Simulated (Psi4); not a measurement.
**AlClOF (SMILES [O][Al]([F])[Cl]) at UB2PLYP/aug-cc-pVDZ (density fitting for correlation, ints tolerance 1e-06, sweep point 3)**

What is the vertical electron affinity of AlClOF at UB2PLYP/aug-cc-pVDZ (density fitting for correlation, ints tolerance 1e-06, sweep point 3)? Input form: a Python script.

The results are computed with Psi4 1.11.

4 further runs of the same task are left out: 4 set aside as unsound or not needed.

## Step 1: Starting point

AlClOF: 4 atoms, total charge 0, spin state doublet. SMILES: `[O][Al]([F])[Cl]`. The shape is that of a PBE0-D4/def2-TZVP optimisation.

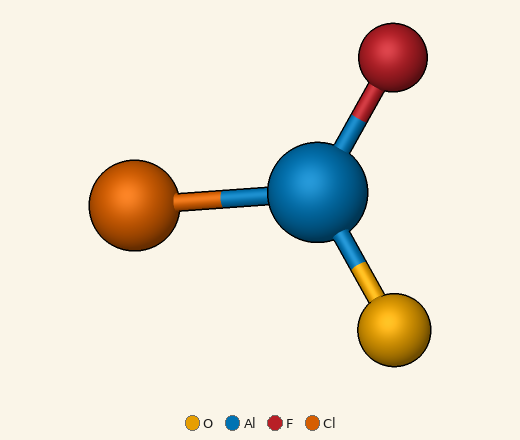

The structure, seen from a chosen angle (oxygen amber, aluminium blue, fluorine red, chlorine orange).

## Step 2: A single-point energy at UB2PLYP/aug-cc-pVDZ (density fitting for correlation, ints tolerance 1e-06, sweep point 3)

The input, job.py:

```python
import psi4

psi4.set_memory('1600 MB')
psi4.set_num_threads(1)
psi4.set_output_file('alclfo.out', False)

mol = psi4.geometry("""
0 2
O      0.993300     0.591700     1.294800
Al     0.061900    -0.095200     0.016700
F      0.278100    -1.671200    -0.348900
Cl    -1.277700     1.114400    -0.982900
units angstrom
symmetry c1
""")

psi4.set_options({
    'reference': 'uks',
    'puream': True,
    'scf_type': 'direct',
    'dft_radial_points': 99,
    'dft_spherical_points': 590,
    'num_frozen_docc': 12,
    'ints_tolerance': 1e-06,
    'maxiter': 150,
})

result = psi4.energy("b2plyp/aug-cc-pVDZ", molecule=mol)
print(f'total energy {result:.8f} hartree = {result * 27.211386:.5f} eV')
```

Started as:

```bash
$ python job.py
```

alclfo.out:

```text
[...]
  Running in c1 symmetry.
[...]
  Nuclear repulsion =  186.705653566765818
[...]
  Multiplicity = 2
[...]
  Nalpha       = 24
  Nbeta        = 23
[...]
    Number of basis functions: 100
[...]
   @DF-UKS iter   1:  -876.66726536708006   -4.26929e-01   9.65461e-03 DIIS/ADIIS
[...]
   @UKS iter  16:  -877.27033400280152   -7.11934e-08   8.31154e-07 DIIS
[...]
   @S^2 Observed:                7.545001778E-01
[...]
    Orbital Energies [Eh]
    ---------------------
    Alpha Occupied:
       1A   -102.939072     2A    -57.167404     3A    -25.374499
       4A    -19.819429     5A     -9.937899     6A     -7.575378
       7A     -7.571820     8A     -7.571600     9A     -4.545357
      10A     -3.001812    11A     -2.999546    12A     -2.998234
      13A     -1.349502    14A     -1.149712    15A     -0.958522
      16A     -0.590585    17A     -0.543842    18A     -0.532163
      19A     -0.527228    20A     -0.505641    21A     -0.469431
      22A     -0.455231    23A     -0.419658    24A     -0.416231
    Alpha Virtual:
      25A     -0.025145    26A      0.006711    27A      0.022629
[...]
  @UKS Final Energy:  -877.27033400280152
   => Energetics <=
    Nuclear Repulsion Energy =            186.7056535667658181
    One-Electron Energy =               -1587.2923961489391331
    Two-Electron Energy =                 554.8471297372271920
    DFT Exchange-Correlation Energy =     -31.5307211578553073
    Empirical Dispersion Energy =           0.0000000000000000
    VV10 Nonlocal Energy =                  0.0000000000000000
    Total Energy =                       -877.2703340028015191
[...]
 Multipole Moments:
 ------------------------------------------------------------------------------------
     Multipole            Electronic (a.u.)      Nuclear  (a.u.)        Total (a.u.)
 ------------------------------------------------------------------------------------
 L = 1.  Multiply by 2.5417464519 to convert [e a0] to [Debye]
 Dipole X            :         -0.3876840            0.2281060           -0.1595780
 Dipole Y            :         -0.9852460            1.0524720            0.0672260
 Dipole Z            :         -0.7988891            0.6504613           -0.1484279
 Magnitude           :                                                    0.2280686
[...]
```

The script printed:

```text
total energy -877.45237639 hartree = -23876.69531 eV
```

Wall time 23 s (1 thread of INTEL XEON PLATINUM 8581C at 2.10GHz (Emerald Rapids), shared host); peak memory 0.85 GiB.

## Step 3: The singlet anion at the same level

The input, run.py:

```python
import psi4

psi4.set_memory('1600 MB')
psi4.set_num_threads(1)
psi4.set_output_file('alclfo.out', False)

geom = psi4.geometry("""
-1 1
O      0.993300     0.591700     1.294800
Al     0.061900    -0.095200     0.016700
F      0.278100    -1.671200    -0.348900
Cl    -1.277700     1.114400    -0.982900
symmetry c1
""")

options = {'basis': 'aug-cc-pVDZ', 'puream': True, 'scf_type': 'direct', 'dft_radial_points': 99, 'dft_spherical_points': 590, 'num_frozen_docc': 12, 'ints_tolerance': 1e-06, 'maxiter': 60}
psi4.set_options(options)

e, wfn = psi4.energy("b2plyp", return_wfn=True)
print('E =', round(e, 9))
for k, v in sorted(psi4.core.scalar_variables().items()):
    print(f'{k:45s} {v:18.10f}')
```

Started as:

```bash
$ python run.py
```

alclfo.out:

```text
[...]
  Running in c1 symmetry.
[...]
  Nuclear repulsion =  186.705653566765818
[...]
  Multiplicity = 1
[...]
  Nalpha       = 24
  Nbeta        = 24
[...]
    Number of basis functions: 100
[...]
   @DF-RKS iter   1:  -876.94066366003096   -7.00327e-01   9.68832e-03 DIIS/ADIIS
[...]
   @RKS iter  15:  -877.35197586700338   -8.19512e-09   2.51093e-07 DIIS
[...]
    Orbital Energies [Eh]
    ---------------------
    Doubly Occupied:
       1A   -102.749682     2A    -56.905983     3A    -25.175582
       4A    -19.442519     5A     -9.749859     6A     -7.386919
       7A     -7.384107     8A     -7.383608     9A     -4.286465
      10A     -2.742650    11A     -2.741045    12A     -2.737140
      13A     -1.152795    14A     -0.774686    15A     -0.741995
      16A     -0.391826    17A     -0.338856    18A     -0.338438
      19A     -0.301437    20A     -0.242374    21A     -0.237521
      22A     -0.135213    23A     -0.085618    24A     -0.083178
[...]
  @RKS Final Energy:  -877.35197586700338
   => Energetics <=
    Nuclear Repulsion Energy =            186.7056535667658181
    One-Electron Energy =               -1598.4481635092120086
    Two-Electron Energy =                 566.0480768557519013
    DFT Exchange-Correlation Energy =     -31.6575427803089688
    Empirical Dispersion Energy =           0.0000000000000000
    VV10 Nonlocal Energy =                  0.0000000000000000
    Total Energy =                       -877.3519758670033752
[...]
 Multipole Moments:
 ------------------------------------------------------------------------------------
     Multipole            Electronic (a.u.)      Nuclear  (a.u.)        Total (a.u.)
 ------------------------------------------------------------------------------------
 L = 1.  Multiply by 2.5417464519 to convert [e a0] to [Debye]
 Dipole X            :         -1.7948203            0.2281060           -1.5667143
 Dipole Y            :         -1.5438790            1.0524720           -0.4914070
 Dipole Z            :         -2.5469554            0.6504613           -1.8964942
 Magnitude           :                                                    2.5085384
[...]
```

Standard output:

```text
E = -877.566885446
B2PLYP DOUBLE-HYBRID CORRECTION ENERGY             -0.2149095793
B2PLYP TOTAL ENERGY                              -877.5668854463
CURRENT ENERGY                                   -877.5668854463
CURRENT REFERENCE ENERGY                         -877.3519758670
DD SOLVATION ENERGY                                 0.0000000000
DFT FUNCTIONAL TOTAL ENERGY                      -877.3519758670
DFT TOTAL ENERGY                                 -877.5668854463
DFT VV10 ENERGY                                     0.0000000000
DFT XC ENERGY                                     -31.6575427803
DOUBLE-HYBRID CORRECTION ENERGY                    -0.2149095793
GRID ELECTRONS ALPHA                               23.9999999232
GRID ELECTRONS BETA                                23.9999999232
GRID ELECTRONS TOTAL                               47.9999998464
NUCLEAR REPULSION ENERGY                          186.7056535668
ONE-ELECTRON ENERGY                             -1598.4481635092
PCM POLARIZATION ENERGY                             0.0000000000
PE ENERGY                                           0.0000000000
SCF ITERATION ENERGY                             -877.3519758670
SCF ITERATIONS                                     15.0000000000
SCF TOTAL ENERGY                                 -877.3519758670
TWO-ELECTRON ENERGY                               566.0480768558
XC GRID RADIAL POINTS                              99.0000000000
XC GRID SPHERICAL POINTS                          590.0000000000
XC GRID TOTAL POINTS                           228670.0000000000
```

Wall time 25 s (1 thread of INTEL XEON PLATINUM 8581C at 2.10GHz (Emerald Rapids), shared host); peak memory 0.85 GiB.

## Step 4: Outcome

Level: UB2PLYP/aug-cc-pVDZ (density fitting for correlation, ints tolerance 1e-06, sweep point 3), 12 core orbitals frozen.

```
                                                                quantity          value
                                            doublet AlClOF: total energy  -877.45238 Eh
doublet AlClOF: HOMO energy (SCF part's orbitals) (highest over α and β)      -11.19 eV
 doublet AlClOF: LUMO energy (SCF part's orbitals) (lowest over α and β)       -2.71 eV
                                                    doublet AlClOF: ⟨S²⟩          0.754
                                             singlet anion: total energy  -877.56689 Eh
                        singlet anion: HOMO energy (SCF part's orbitals)       -2.26 eV
                        singlet anion: LUMO energy (SCF part's orbitals)        3.24 eV
    singlet anion: HOMO–LUMO gap (to an unbound level, set by the basis)        5.51 eV
                       vertical electron affinity (to the singlet anion)       3.116 eV
```

At fixed nuclei the extra electron is bound by 3.12 eV (72 kcal/mol).
